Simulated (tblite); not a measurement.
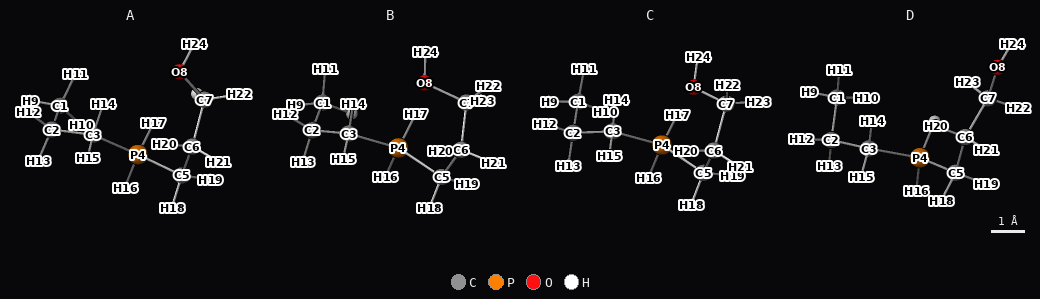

4 geometries from one relaxation of C₆H₁₆OP (charge +1), in shuffled order. The picture is a ball-and-stick view, seen from a free direction.

Level of theory: GFN2-xTB geometry optimisation, gas phase in tblite. 

**Put them in the order of the run, from the start to the converged end.**

D, A, B, C. They are steps 0, 140, 154, 229, at +0.935 eV, +0.672 eV, +0.353 eV relative to the last. The largest move after the best rigid fit is that of H22, 2.20 Å. Largest moves by element: H 2.20 Å, O 2.08 Å, C 0.57 Å, P 0.42 Å. Among the contacts that change: P4–O8 4.594 → 2.340 Å, P4–H17 1.406 → 1.368 Å, C2–H12 1.106 → 1.091 Å, C5–C6 1.511 → 1.526 Å. Among the angles between lasting bonds that change: C3–P4–C5 102.4° → 115.9°, C5–P4–H16 111.9° → 101.1°, C3–P4–H16 111.3° → 102.2°. Among other motions, groups turn about C6–C7 by about 135°, P4–C5 by about 25°. After 229 geometry steps the energy has fallen by 0.935 eV.

Time and hardware: the GFN2-xTB geometry optimisation behind this (24 atoms in its input) took 8.2 s of wall time on one thread of Intel Xeon at 2.5 GHz, with a peak memory of 0.18 GiB. The host was shared, so the time is rough.
